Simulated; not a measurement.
## Electronic structure of CH$_{4}$AlNOS in real space

Input

```
crystal:
  periodic: [false, false, false]
  atoms:
    - { symbol: "N", position_ang: [-1.6857, -0.4942, 0.8257] }
    - { symbol: C, position_ang: [-0.6368, 0.1108, 0.4336] }
    - { symbol: O, position_ang: [-0.4976, 1.4946, 0.5135] }
    - { symbol: Al, position_ang: [0.8964, -0.9796, -0.2866] }
    - { symbol: S, position_ang: [2.7569, -0.0218, -0.9722] }
    - { symbol: H, position_ang: [-2.5272, 0.1259, 1.1984] }
    - { symbol: H, position_ang: [-1.1696, 2.0934, 0.8968] }
    - { symbol: H, position_ang: [0.6806, -2.5556, -0.4058] }
    - { symbol: H, position_ang: [2.2715, 0.1803, -2.2205] }
basis:
  gaussian: { orbitals: def2-SVP }
hamiltonian:
  xc: pbe0
  dispersion: d4
relax:
  f_tol: 0.02
  max_steps: 50
output:
  orbitals: {}
```

Launched as:

```sh
dft run input.yaml --threads 2 --pin off --max-ram 3072MiB --backend cpu --events-out ev --progress --plain --runs-dir out
```

The fields are those of the run's last geometry, not of the input's.

All numbers below come from an electronic-structure code, RKS PBE0-D4/def2-SVP.

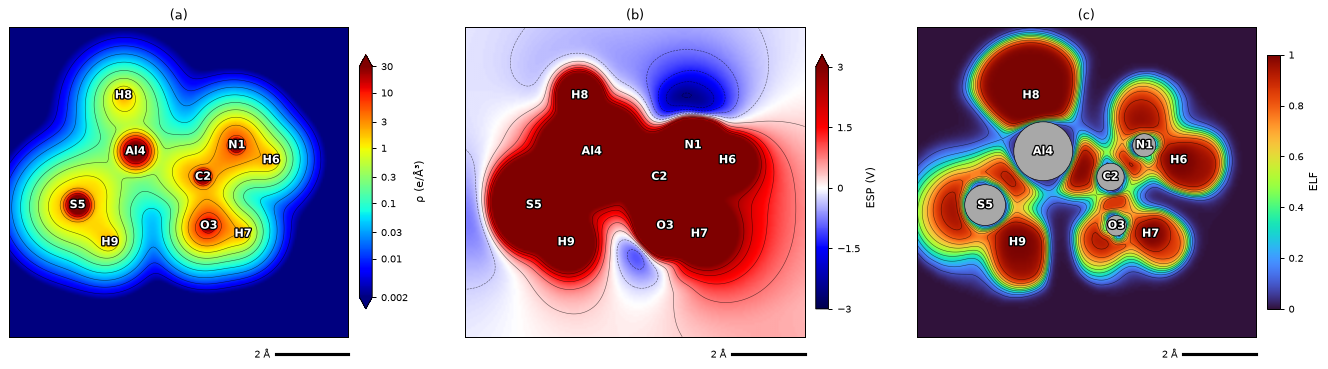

Figure 1. (a) electron density; (b) electrostatic potential; (c) ELF on the molecular plane. Grey discs cover the atomic cores in the ELF map.

Interpret the plot.

Answer.
- Atoms in the plane: N, C, O, Al, S and H.
- C–N (1.27 Å): ρ is about 2.8 e/Å³ halfway; the ELF peaks at about 0.90 between the atoms (a covalent bond).
- C–O (1.35 Å): ρ is about 2.3 e/Å³ halfway, with its minimum of 2 e/Å³ about 0.5 Å from C; the ELF peaks at about 0.85 between the atoms: a shared but strongly polarised pair.
- C–Al (1.98 Å): ρ is about 0.72 e/Å³ halfway; the ELF peaks at about 1 between the atoms: a polar covalent bond.
- Al–S (2.18 Å): ρ at the midpoint is about 0.68 e/Å³; the ELF peaks at about 0.90 in the valence shell of S, 1.0 Å from its nucleus, and is about 0.90 at the midpoint.
- O–H (0.97 Å): ρ is about 3.6 e/Å³ halfway; the ELF climbs to about 1 towards the hydrogen, as it does in any bond to H (a covalent bond by its length).
- The ELF also peaks beside O3, S5 and N1, away from the bonds: lone-pair regions.
- In this plane, outside the dense part of the molecule, the potential is most negative (−2.5 V) near N1.

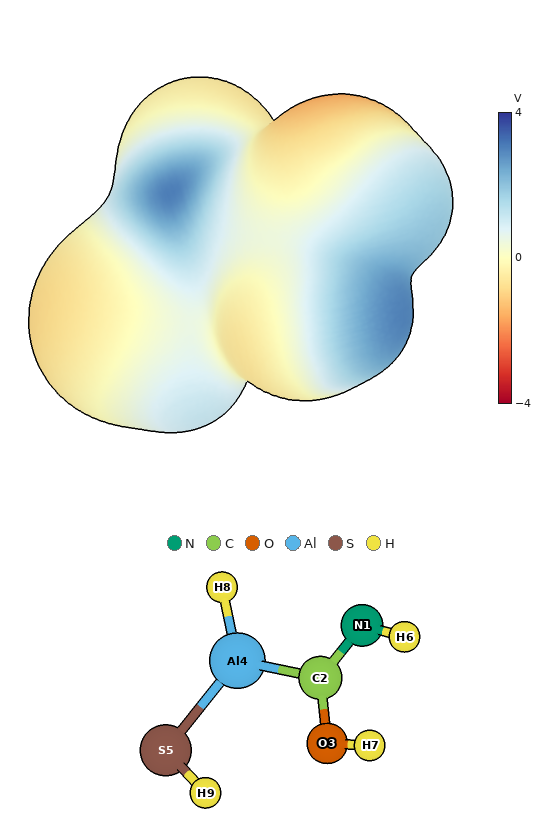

Figure 2. The molecular electrostatic potential painted on the density surface at 0.002 e/bohr³, seen at a tilt; the colour scale runs from red (negative) to blue (positive). The bare structure is drawn below in the same view.

Where is the surface potential most negative and most positive?

Answer. The most negative region (about −1.8 V) lies over N1, the most positive (about +3.0 V) over Al4 and H7. N1 is a likely acceptor of a hydrogen bond.

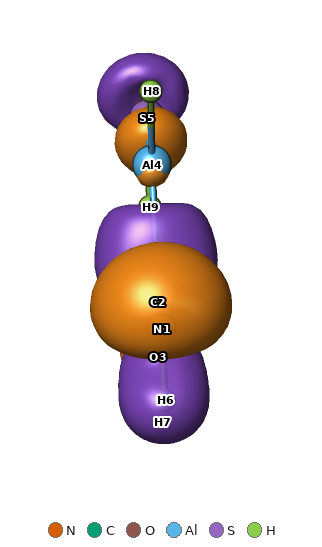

Figure 3. The HOMO−1 at ±0.15 Å⁻³ᐟ² (orange and purple are the two phases), seen at an oblique angle.

Where does this orbital lie, and at what energy?

Answer. Its weight (Hirshfeld) is mainly on N1 (about 50 %), C2 (about 15 %), S5 (about 10 %), Al4 (about 10 %), O3 (about 5 %) and H6 (about 5 %); it is symmetric in the molecular plane (an in-plane orbital: σ, lone-pair or in-plane π type). Its energy is −7.65 eV.

The PBE0-D4/def2-SVP relaxation behind this (9 atoms in its input) needed 2 min of wall time on 2 threads of Intel Xeon Platinum 8259CL (Skylake/Cascade Lake), with a peak memory of 0.22 GiB. The host was shared, and the program was a development build.
